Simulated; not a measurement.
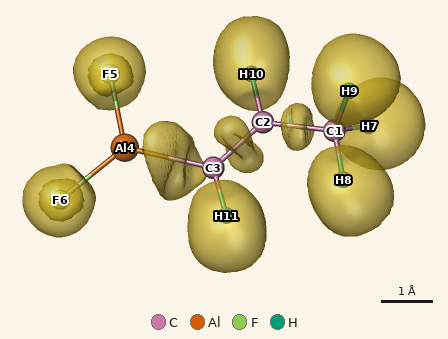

The picture shows: C3H5AlF2 (SMILES C/C=[CH]/[Al]([F])[F]). Isosurface of the ELF at 0.8 (yellow), seen at a tilt. Only the valence region is drawn (cores and ρ < 0.01 e/Å³ removed).

Geometry: B3LYP-D3(BJ)/def2-SVP.

The calculation used isolated molecule in a Gaussian basis; Kohn-Sham density functional theory, functional PBE0.

```
atom    x (Å)    y (Å)    z (Å)
   C  -0.6411  -0.4881   1.2231
   C  -1.4406  -1.4993   0.4607
   C  -1.0159  -2.7192   0.0714
  Al  -2.1906  -3.8726  -0.8995
   F  -3.7295  -3.3530  -1.2509
   F  -1.7768  -5.3894  -1.4300
   H  -0.5614   0.4547   0.6540
   H   0.3734  -0.8503   1.4468
   H  -1.1417  -0.2320   2.1734
   H  -2.4649  -1.1861   0.2110
   H   0.0119  -3.0050   0.3349
```

**What do the ELF domains correspond to?**

At this value the surface marks out one region between bonded Al–C atoms (shared pairs), two regions between bonded C–C atoms (shared pairs), five regions around hydrogen nuclei and two regions wrapped around F (the valence shell of each).

Values along some short contacts:
C–C (1.35 Å): the ELF peaks at about 0.95 between the atoms: localised, covalent bonding. Al–F (1.66 Å): the ELF peaks at about 0.85 in the valence shell of F, 0.6 Å from its nucleus, and is about 0.25 at the midpoint.

Timing: the run behind this (11 atoms in its input) took 6 s (wall time) on 2 threads of Arm Neoverse V2. The command was `dft run input.yaml --threads 2 --pin off --max-ram 4350MiB --events-out events.jsonl --progress --plain --runs-dir runs`. The host was shared with other jobs. The program was a development build.
